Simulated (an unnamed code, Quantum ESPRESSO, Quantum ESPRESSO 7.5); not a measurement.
# 1T-HfSSe, 1 layer: biaxial strain by an ASE script

Aim: band edges, gap and stiffness of 1T-HfSSe, 1 layer under biaxial strain.

Program: Quantum ESPRESSO 7.5. Level of theory: plane-wave DFT, PBE, GBRV ultrasoft pseudopotentials (geometry by the unnamed code with PAW datasets; geometry under PBE). Results are calculated unless marked as measured.

## (1) The structure

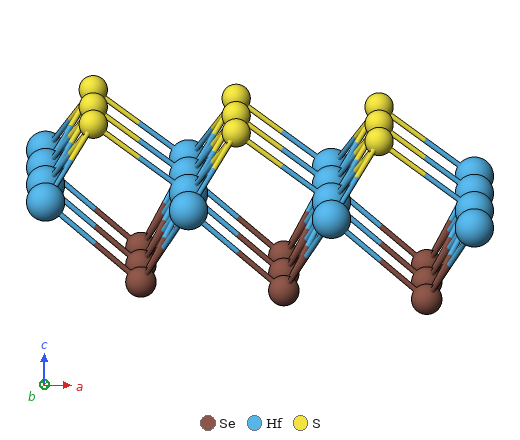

The starting structure, seen nearly edge on (selenium brown, hafnium blue, sulfur yellow). 3×3×1 cells are drawn. Some periodic images of atoms are drawn too.

The cell holds 3 atoms: 1 Se, 1 Hf and 1 S. Its edges and angles: a = 3.700 Å, b = 3.700 Å, c = 18.362 Å, α = 90.0°, β = 90.0°, γ = 120.0°. It derives from HfSSe. Vacuum lies along c.

This sheet is a model structure: its symmetry is held, and its stability is not tested here.

## (2) Geometry from the unnamed code

A relaxation in the unnamed code fixes the structure of this slab for the runs on it.

Input file input.yaml:

```yaml
crystal:
  lattice:
    - [3.7, 0.0, 0.0]
    - [-1.85, 3.204293994, 0.0]
    - [0.0, 0.0, 18.3621215752]
  atoms:
    - { symbol: Se, position: [0.6666666667, 0.3333333333, 0.408449534] }
    - { symbol: Hf, position: [0.0, 0.0, 0.5066088195] }
    - { symbol: S, position: [0.3333333333, 0.6666666667, 0.591550466] }
kpoints:
  mp_grid: { grid: [12, 12, 1] }
hamiltonian:
  xc: pbe
scf:
  occupations: { method: fermi_dirac, width: 0.05 }
  convergence: { dr2_threshold: 1.0e-08 }
efield:
  axis: 3
  dipole_correction: true
  ramp_position: 0.97
  ramp_width: 0.04
relax:
  f_tol: 0.01
  cell: { fix: [c, alpha, beta] }
output:
  write_potential: true
  write_density: true
  volumetric_format: npy
```

Launch:

```sh
$ dft run input.yaml --threads 2 --pin off --max-ram 4096MiB --backend cpu --events-out ev --progress --plain --runs-dir out
```

Numbers of over 12 decimals in the logs are rounded to 6 here.

Log:

```text
Warning: relax.cell: scf.convergence.dr2_threshold = 1e-8 eV is looser than the 3e-10 eV advised for a relaxation that steers and ends on the stress (1e-10 eV for each atom of the cell: 3). What an SCF threshold leaves in a stress goes as its square root, and in the free energy as the threshold itself, and one threshold admits the most on a small cell: [figures from the program's tests cut] Set scf.convergence.dr2_threshold to 3e-10 eV or tighter. The threshold is an SCF's pass mark: one that does not reach it within its budget of iterations ends unconverged, or closes short of it on a stop that the run arms, and scf.convergence.dr2_threshold's page says what that costs each kind of run
Engine: dft, aarch64-unknown-linux-gnu
Pseudopotentials: kind: paw
Pseudopotential: Se, paw, valence charge 16, recommended cutoff 420 eV (normal), Se.paw
Pseudopotential: Hf, paw, valence charge 26, recommended cutoff 420 eV (normal), Hf.paw
Pseudopotential: S, paw, valence charge 6, recommended cutoff 420 eV (normal), S.paw
Functional definition: PBE
  parameter kappa = 0.804
  parameter beta = 0.066725
  exchange = pbe_x(kappa = kappa, mu = beta*pi^2/3)
  correlation = pbe_c(beta = beta)
Crystal: 3 atoms, lattice volume = 217.699 Å³
Basis set: ecut = 420 eV, 4249 PW (Γ), exchange–correlation on 50×50×250 points (8 copies of the dense FFT grid, shifted against one another)
Bands: 29, of which v1, the nominal top of the filled ones, is band 24 counted from 1 (23 counted from 0)
Symmetry: 6 space group operations
Space group: P3m1 (ITA 156), of the structure as read, at distance tolerance 6.0e-5 Å
k-points: 19 of 144 (time reversal used)
Non-local potential: Se, projectors of the file, l = 0: 2, l = 1: 2, l = 2: 3, l = 3: 1
Non-local potential: Hf, projectors of the file, l = 0: 3, l = 1: 2, l = 2: 2, l = 3: 3
Non-local potential: S, projectors of the file, l = 0: 2, l = 1: 2, l = 2: 2
PAW form: soft (Blöchl's): semilocal exchange-correlation on the pseudo side does not see the compensation charge
PAW one-centre angular grid: Se, 590 points (default); XC on 64 Gauss nodes
PAW one-centre angular grid: Hf, 590 points (default); XC on 64 Gauss nodes
PAW one-centre angular grid: S, 110 points (default); XC on 64 Gauss nodes
Initial density: superposition of atomic densities (neutral atoms: chi_scale 0, normalization atom), corrected by the library's trained network
Initial wavefunctions: pseudopotential atomic-orbital guess
Functional: x = pbe(κ = 0.804, μ = 0.219515), c = pbe(β = 0.066725)
SCF iter   1: F=—  HF=-22096.583761 eV  |F-HF|=—  |Δ(HF+E_count)|=         —  Δρ=1.59e-3  dr2=4.71e-2  ethr=1.77e-3  p=-0.028 e·Å  D=-2.30e-2 V/Å  ΔV_dip=0.42 eV  dr2_dipole=1.44e-2  V_vac-E_F(+/−)=5.55/5.13 eV  ⟨swp⟩=7.6  Hψ=2424  notcnv=0
efield: sawtooth ramp at fractional position 0.9700 (set: `efield.ramp_position`, or a place that a band, a saddle search or an elastic batch's reference lends), width 0.0400; the density the first Hamiltonian is built on has a dipole p = -0.028 e·Å; the dipole correction subtracts the counter field D = -2.30e-2 V/Å, which shifts the + side's vacuum level by +0.42 eV against the − side's; the planar-averaged density in the ramp window peaks in size at 4.5e-5 e/Å³
preconditioner: auto → Resta (q_TF=auto, 2.121 Å⁻¹)  ε∞=2.4  [insulator: Δε(μ)=0.400 eV  Ē_g=11.758 eV  σ=0.050 eV  W_gap=0.96  n_scr=42 (ndim 8)  ℏωp=13.8 eV  f_vac=0.648  D(μ)=0.03/eV (n_scr^D=0)  ε∞_Penn≈2.4  vacuum switching on, ρ_ref=1.0e-2 e/Å³]
SCF iter   2: F=—  HF=-22096.588730 eV  |F-HF|=—  |Δ(HF+E_count)|=   4.97e-3  Δρ=2.38e-3  dr2=8.75e-2  ethr=9.81e-5  p=0.013 e·Å  D=1.10e-2 V/Å  ΔV_dip=-0.20 eV  dr2_dipole=2.68e-2  V_vac-E_F(+/−)=5.29/5.49 eV  ⟨swp⟩=3.1  Hψ=971  notcnv=0  defer=3
SCF iter   3: F=—  HF=-22096.578059 eV  |F-HF|=—  |Δ(HF+E_count)|=   1.07e-2  Δρ=4.35e-4  dr2=4.75e-4  ethr=9.81e-5  p=-0.010 e·Å  D=-8.72e-3 V/Å  ΔV_dip=0.16 eV  dr2_dipole=4.68e-5  V_vac-E_F(+/−)=5.48/5.32 eV  ⟨swp⟩=2.4  Hψ=724  notcnv=0  defer=3
SCF iter   4: F=—  HF=-22096.578533 eV  |F-HF|=—  |Δ(HF+E_count)|=   4.73e-4  Δρ=1.44e-4  dr2=8.00e-5  ethr=9.89e-7  p=-0.009 e·Å  D=-7.48e-3 V/Å  ΔV_dip=0.14 eV  dr2_dipole=2.87e-8  V_vac-E_F(+/−)=5.49/5.36 eV  ⟨swp⟩=2.3  Hψ=915  notcnv=0  defer=3
SCF iter   5: F=—  HF=-22096.578584 eV  |F-HF|=—  |Δ(HF+E_count)|=   5.11e-5  Δρ=6.19e-5  dr2=2.26e-5  ethr=1.67e-7  p=-0.009 e·Å  D=-7.13e-3 V/Å  ΔV_dip=0.13 eV  dr2_dipole=2.34e-7  V_vac-E_F(+/−)=5.49/5.36 eV  ⟨swp⟩=2.2  Hψ=868  notcnv=0  defer=3
SCF iter   6: F=—  HF=-22096.578584 eV  |F-HF|=—  |Δ(HF+E_count)|=   9.90e-8  Δρ=2.06e-5  dr2=7.43e-7  ethr=4.71e-8  p=-0.009 e·Å  D=-7.14e-3 V/Å  ΔV_dip=0.13 eV  dr2_dipole=4.18e-10  V_vac-E_F(+/−)=5.50/5.36 eV  ⟨swp⟩=2.5  Hψ=786  notcnv=0  defer=3
SCF iter   7: F=—  HF=-22096.578556 eV  |F-HF|=—  |Δ(HF+E_count)|=   2.75e-5  Δρ=6.58e-6  dr2=1.28e-7  ethr=1.55e-9  p=-0.009 e·Å  D=-7.09e-3 V/Å  ΔV_dip=0.13 eV  dr2_dipole=1.91e-9  V_vac-E_F(+/−)=5.50/5.37 eV  ⟨swp⟩=2.0  Hψ=876  notcnv=0  defer=3
SCF iter   8: F=-22096.578556 eV  HF=-22096.578556 eV  |F-HF|=3.11e-8  |Δ(HF+E_count)|=   1.35e-7  Δρ=1.75e-6  dr2=5.36e-9  ethr=2.08e-11  p=-0.009 e·Å  D=-7.08e-3 V/Å  ΔV_dip=0.13 eV  dr2_dipole=1.49e-12  V_vac-E_F(+/−)=5.50/5.37 eV  ⟨swp⟩=7.8  Hψ=4031  notcnv=0
SCF 1 converged in 8 iterations: F = -22096.578556 eV  dr2 = 5.36e-9
  greatest PAW one-centre occupation: 1.000 electrons in one spin orbital (limit 2), on the Se atom at site 0 (counted from 0), in its partial waves of l = 2
relax step   1: F+E_penalty+E_count = -22096.57855646 eV  Δ(F+E_penalty+E_count) = +0.000e0 eV  max|allowed force component| = 1.717e0 eV/Å  Δτ_max = 0.0000 Å  P = -2.435 GPa  Ω = 217.699 Å³  fix = [c, alpha, beta]  reactions: c -4.176 GPa  (8 SCF iters, accepted)
Crystal: 3 atoms, lattice volume = 216.448 Å³
Initial density: handed on by an earlier stage of this run
Initial wavefunctions: those handed on with the density
iter 1 solved again at ethr=5.41e-4 eV; its pass at ethr=3.10e-3 eV (dr2=2.60e-1 eV) is discarded
SCF iter   1: F=—  HF=-22096.917036 eV  |F-HF|=—  |Δ(HF+E_count)|=         —  Δρ=6.02e-3  dr2=2.79e-1  ethr=5.41e-4  p=-0.008 e·Å  D=-7.07e-3 V/Å  ΔV_dip=0.13 eV  dr2_dipole=1.30e-5  V_vac-E_F(+/−)=5.64/5.51 eV  ⟨swp⟩=1.5  Hψ=2781  notcnv=0
[...]
SCF iter   5: F=—  HF=-22096.869965 eV  |F-HF|=—  |Δ(HF+E_count)|=   1.21e-5  Δρ=5.46e-5  dr2=6.28e-6  ethr=1.34e-7  p=0.001 e·Å  D=6.42e-4 V/Å  ΔV_dip=-0.01 eV  dr2_dipole=1.91e-7  V_vac-E_F(+/−)=5.41/5.42 eV  ⟨swp⟩=2.4  Hψ=716  notcnv=0
SCF iter   6: F=—  HF=-22096.869943 eV  |F-HF|=—  |Δ(HF+E_count)|=   2.23e-5  Δρ=1.68e-5  dr2=5.47e-7  ethr=1.31e-8  p=0.001 e·Å  D=5.34e-4 V/Å  ΔV_dip=-0.01 eV  dr2_dipole=5.07e-9  V_vac-E_F(+/−)=5.41/5.42 eV  ⟨swp⟩=2.6  Hψ=939  notcnv=0
SCF iter   7: F=—  HF=-22096.869943 eV  |F-HF|=—  |Δ(HF+E_count)|=   3.79e-7  Δρ=5.17e-6  dr2=4.64e-8  ethr=1.14e-9  p=0.001 e·Å  D=5.06e-4 V/Å  ΔV_dip=-0.01 eV  dr2_dipole=4.19e-11  V_vac-E_F(+/−)=5.41/5.42 eV  ⟨swp⟩=2.1  Hψ=828  notcnv=0
SCF iter   8: F=-22096.869943 eV  HF=-22096.869943 eV  |F-HF|=4.46e-9  |Δ(HF+E_count)|=   5.18e-8  Δρ=1.04e-6  dr2=2.00e-9  ethr=2.08e-11  p=0.001 e·Å  D=4.96e-4 V/Å  ΔV_dip=-0.01 eV  dr2_dipole=1.37e-10  V_vac-E_F(+/−)=5.41/5.42 eV  ⟨swp⟩=9.1  Hψ=3777  notcnv=0
SCF 3 converged in 8 iterations: F = -22096.869943 eV  dr2 = 2.00e-9
relax step   3: F+E_penalty+E_count = -22096.86994318 eV  Δ(F+E_penalty+E_count) = -1.211e-2 eV  max|allowed force component| = 6.366e-2 eV/Å  Δτ_max = 0.0256 Å  P = -0.081 GPa  Ω = 219.091 Å³  energy of the carried Pulay correction = -5.550e-5 eV  fix = [c, alpha, beta]  reactions: c -0.106 GPa  (8 SCF iters, accepted)
[...]
relax step   4: F+E_penalty+E_count = -22096.87019535 eV  Δ(F+E_penalty+E_count) = -2.522e-4 eV  max|allowed force component| = 1.008e-2 eV/Å  Δτ_max = 0.0042 Å  P = -0.003 GPa  Ω = 218.973 Å³  energy of the carried Pulay correction = -5.081e-5 eV  fix = [c, alpha, beta]  reactions: c -0.007 GPa  (7 SCF iters, accepted)
[...]
relax step   5: F+E_penalty+E_count = -22096.87019888 eV  Δ(F+E_penalty+E_count) = -3.526e-6 eV  max|allowed force component| = 1.829e-3 eV/Å  Δτ_max = 0.0006 Å  P = +0.001 GPa  Ω = 218.994 Å³  energy of the carried Pulay correction = -5.165e-5 eV  fix = [c, alpha, beta]  reactions: c -0.001 GPa  (5 SCF iters, accepted)
Initial wavefunctions: pseudopotential atomic-orbital guess (no wavefunctions were taken with the density)
iter 1 solved again at ethr=1.50e-7 eV; its pass at ethr=3.10e-3 eV (dr2=7.19e-5 eV) is discarded
SCF iter   1: F=—  HF=-22096.867927 eV  |F-HF|=—  |Δ(HF+E_count)|=         —  Δρ=1.11e-4  dr2=5.65e-7  ethr=1.50e-7  p=0.002 e·Å  D=1.27e-3 V/Å  ΔV_dip=-0.02 eV  dr2_dipole=1.00e-10  V_vac-E_F(+/−)=5.40/5.42 eV  ⟨swp⟩=4.1  Hψ=4223  notcnv=0
efield: sawtooth ramp at fractional position 0.9700 (set: `efield.ramp_position`, or a place that a band, a saddle search or an elastic batch's reference lends), width 0.0400; the density the first Hamiltonian is built on has a dipole p = 0.002 e·Å; the dipole correction subtracts the counter field D = 1.27e-3 V/Å, which shifts the + side's vacuum level by -0.02 eV against the − side's; the planar-averaged density in the ramp window peaks in size at 7.8e-6 e/Å³
SCF iter   2: F=—  HF=-22096.869400 eV  |F-HF|=—  |Δ(HF+E_count)|=   1.47e-3  Δρ=5.55e-5  dr2=1.58e-7  ethr=1.18e-9  p=0.002 e·Å  D=1.28e-3 V/Å  ΔV_dip=-0.02 eV  dr2_dipole=7.30e-11  V_vac-E_F(+/−)=5.40/5.42 eV  ⟨swp⟩=3.2  Hψ=1152  notcnv=0
SCF iter   3: F=—  HF=-22096.870175 eV  |F-HF|=—  |Δ(HF+E_count)|=   7.75e-4  Δρ=1.16e-5  dr2=5.82e-8  ethr=3.29e-10  p=0.002 e·Å  D=1.27e-3 V/Å  ΔV_dip=-0.02 eV  dr2_dipole=6.41e-11  V_vac-E_F(+/−)=5.40/5.42 eV  ⟨swp⟩=3.2  Hψ=1109  notcnv=0
SCF iter   4: F=-22096.870259 eV  HF=-22096.870256 eV  |F-HF|=2.94e-6  |Δ(HF+E_count)|=   8.11e-5  Δρ=1.24e-6  dr2=1.31e-9  ethr=2.08e-11  p=0.002 e·Å  D=1.27e-3 V/Å  ΔV_dip=-0.02 eV  dr2_dipole=8.32e-11  V_vac-E_F(+/−)=5.40/5.42 eV  ⟨swp⟩=9.9  Hψ=4327  notcnv=0
SCF 6 converged in 4 iterations: F = -22096.870259 eV  dr2 = 1.31e-9
relax step   6: F+E_penalty+E_count = -22096.87025900 eV  Δ(F+E_penalty+E_count) = -6.012e-5 eV  max|allowed force component| = 1.822e-3 eV/Å  Δτ_max = 0.0000 Å  P = +0.002 GPa  Ω = 218.994 Å³  fix = [c, alpha, beta]  reactions: c +0.000 GPa  stress off target by 2.81e-3 GPa on what of the cell is left free  SCF on the basis re-selected at this cell (its energy is not comparable with the rows above)  (4 SCF iters)
basis re-selected at this cell: Δ(F+E_penalty+E_count) = -6.012e-5 eV, ΔP = +0.001 GPa vs the last step (what re-selecting the basis moved, of the pressure what is left beyond the Pulay correction that the steps carried, after the strain that the cell walked since its last selection, with what the two solves' SCF thresholds leave and, on support functions, any second-order correction that the steps lacked; it is no m [...]
WARN: The input density's exchange-correlation potential varies sharply where the density is thin. Do not read a vacuum level from v_tot or v_xc, or from such a field of the output density. On a cell that repeats whose density bears no net charge and no dipole along the vacuum's axis use v_es (v_loc + v_h of the components); under efield.dipole_correction with no amplitude use v_es + v_field, which holds any external [...]
SCF converged after 4 iterations
Free energy (F): -22096.870259 eV
Harris-Foulkes:  -22096.870256 eV  (|F-HF|=2.94e-6)
Internal energy: -22096.870248 eV  (E = F + TS)
E sigma→0 (E₀):  -22096.870254 eV
Entropy (-TS):   -0.000011 eV (-0.004 meV/atom)
Fermi energy:    -0.287388 eV
Dipole field:    D = 0.001262 V/Å  (p = 0.001527 e·Å, saw-weighted, corrected)
Work function:   Φ+ = 5.3969 eV   Φ− = 5.4201 eV
Levels:          The Fermi level and band energies are counted from a zero that moves with the ramp; work functions are not
--- Per-component energies (eV) ---
  E_band       = -1061.879439
  E_kinetic    = 645.014657
  E_local      = -41901.398580  (includes V_loc(G=0)·N_el)
  E_nonlocal   = -1811.822272
  E_hartree    = 20408.406465
  E_xc         = -500.752484
  E_vxc        = -450.918023  (∫ρ·V_xc dr)
  E_paw        = -9437.686218  (= ΣΔE_a)
  E_vpaw       = 1640.423465  (= ΣTr[D̂ρ^β])
  E_aug_tail   = -0.000586  (compensation charges beyond the density's cutoff)
  E_efield     = 0.000001  (sawtooth field / dipole correction)
  E_vefield    = 0.003981  (∫n·V_field dr)
  E_ewald      = 10501.368769
  E_smearing   = -0.000011  (= −TS)
  E_closure    = -0.000000  (closes the sum)
  Σ components = -22096.870259   (vs F -22096.870259, Δ=0.00e0)
--- Forces (eV/Å), atoms counted from 1 ---
  atom   1  Se     0.00000000     0.00000000    -0.00105104
  atom   2  Hf    -0.00000000    -0.00000000     0.00182192
  atom   3  S     -0.00000000    -0.00000000    -0.00077015
  max |Σ_I F_I| component: 7.23e-7 eV/Å
--- Stress (GPa, compression-positive) ---
        0.002810       0.000000       0.000000
        0.000000       0.002810       0.000000
        0.000000       0.000000       0.000493
  P = ⅓ Tr σ = 0.0020 GPa (0.020 kbar)
--- Band table (eV; the first three rows and the last of 19) ---
  k-point 0: bands = [... 20 lower, -3.5175, -1.8521, -0.6797, -0.6797, 0.9465, 0.9465, 1.5635, 3.8691, ... 1 higher]
  k-point 1: bands = [... 20 lower, -3.4843, -1.7072, -1.2335, -0.8992, 0.9746, 1.2082, 1.7599, 3.9692, ... 1 higher]
  k-point 2: bands = [... 20 lower, -3.4056, -2.3110, -1.4524, -1.2897, 0.8073, 1.7068, 2.1180, 3.6139, ... 1 higher]
  k-point 18: bands = [... 20 lower, -4.1599, -2.8903, -2.7911, -2.6972, 1.6483, 2.2354, 2.5127, 4.4892, ... 1 higher]
--- Relaxed structure (5 steps of the walk, 5 accepted, 1 SCFs on fresh bases) ---
  F+E_penalty+E_count = -22096.87025900 eV   max|allowed force component| = 1.822e-3 eV/Å   (the final SCF, on the basis selected at the relaxed cell)
  cell:  # Å, volume = 218.9944 Å³
    - [3.710989, 8.133785522364241e-19, 0]
    - [-1.855495, 3.213811, 0]
    - [0, 0, 18.3621215752]
  atoms:
    - { symbol: Se, position: [0.666667, 0.333333, 0.417863] }
    - { symbol: Hf, position: [0, 0, 0.506499] }
    - { symbol: S, position: [0.333333, 0.666667, 0.582246] }
```

Run time: 24 s. Hardware: 2 threads of Arm Neoverse V2, shared host; peak memory 0.49 GiB; 48 s of CPU time.

Relaxation path:

| step | energy less that of the first step (eV) | largest force component (eV/Å) | pressure (GPa) | volume (Å³) |
| --- | --- | --- | --- | --- |
| 1 | 0.0000 | 1.7168 | -2.44 | 217.70 |
| 2 | -0.2793 | 0.3906 | 0.72 | 216.45 |
| 3 | -0.2914 | 0.0637 | -0.08 | 219.09 |
| 4 | -0.2916 | 0.0101 | 0.00 | 218.97 |
| 5 | -0.2916 | 0.0018 | 0.00 | 218.99 |
| 6* | -0.2917 | 0.0018 | 0.00 | 218.99 |

Relaxation steps marked * repeat the geometry before them on a plane-wave basis chosen anew for their cell, so energy and pressure can jump there.

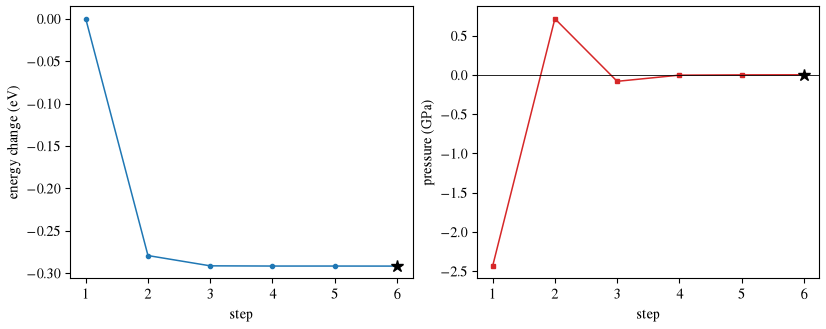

Energy and pressure along the relaxation. Stars mark steps on a basis chosen anew.

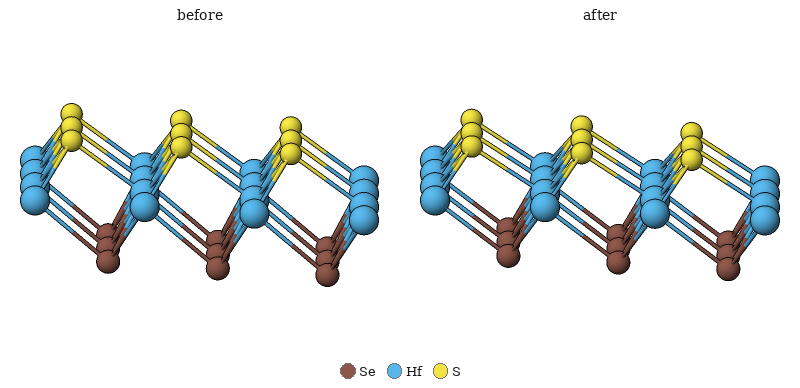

The structure before and after the relaxation, drawn at the same scale.

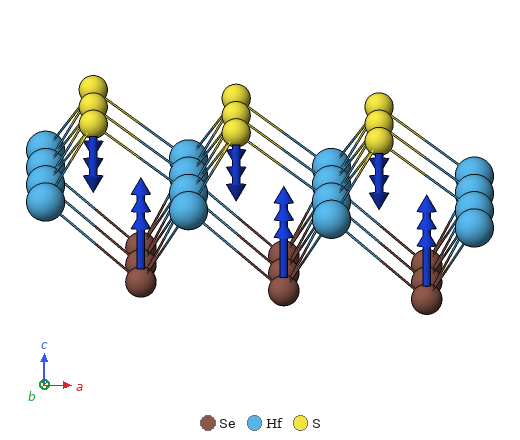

Displacements in the relaxation, exaggerated, measured against the changing cell; the longest in the cell stands for 0.17 Å. 3×3×1 cells are drawn. Some periodic images of atoms are drawn too.

```csv
cell as run,before,after,change
a (Å),3.700,3.711,+0.3 %
b (Å),3.700,3.711,+0.3 %
```

The atoms that moved most (Å, along periodic axes as changes of fractional coordinates times the final cell, across vacuum about the mean position):

| atom | dx | dy | dz | length |
| --- | --- | --- | --- | --- |
| Se1 | 0.000 | 0.000 | 0.173 | 0.173 |
| S3 | 0.000 | 0.000 | -0.171 | 0.171 |

The relaxed structure:

```xyz
3
Lattice="3.7110 0.0000 0.0000 -1.8555 3.2138 0.0000 0.0000 0.0000 18.3621" Properties=species:S:1:pos:R:3
Se    1.8555    1.0713    7.6729
Hf    0.0000    0.0000    9.3004
S     0.0000    2.1425   10.6913
```

Numbers from this step:

* free energy: -22096.8703 eV
* Fermi energy: -0.2874 eV
* gap by band count: 0.8373 eV
* symmetry operations: 6
* dipole along the normal: 0.001527 e·Å
* vacuum level at the upper face over a Fermi level inside the gap: 5.397 eV
* vacuum level at the lower face over a Fermi level inside the gap: 5.420 eV

(Continued in part 2 of 2.)

[Logs are printed without paths, hosts, clocks, repeated set-up lines and the standing remarks that a program may print on its own settings, such as how far it seeks lower states.]

[Hosts, paths, dates, database ids (printed as entryN), source tags and the programs' standing remarks are cut or masked in the printed files.]

[Maps of the electrostatic potential energy from the unnamed code leave out the sawtooth potential of an applied field or a dipole correction, so their vacuum need not be flat; planar profiles and work functions include it.]
